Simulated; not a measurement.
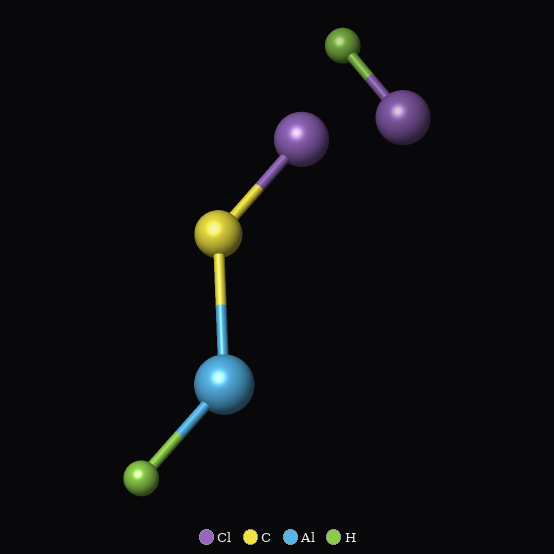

A ball-and-stick model of a molecule.

Charge +1, singlet. The geometry was computed by an optimisation with PBE0-D4/def2-TZVP. No frequency run is at hand to confirm it as a minimum.

**What is the molecular formula?**

CH2AlCl2(+), 6 atoms: 1 carbon, 2 hydrogen, 1 aluminium and 2 chlorine. Judged by distances it falls into 2 fragments: HCl, CHAlCl.

**Count the bonded pairs by element.**

1 C–Cl, 1 C–Al, 1 Cl–H, 1 Al–H. Sticks follow a distance rule.

**How many atoms are distinct by symmetry?**

6: 1 Cl, 1 C, 1 Al, 1 Cl, 1 H, 1 H.

**What is the point group of this geometry?**

C1.

Run time: the PBE0-D4/def2-TZVP run behind this (6 atoms in its input) took 50 s of wall time on 2 threads of Arm Neoverse V1. The host was shared with other jobs. The program was a development build.
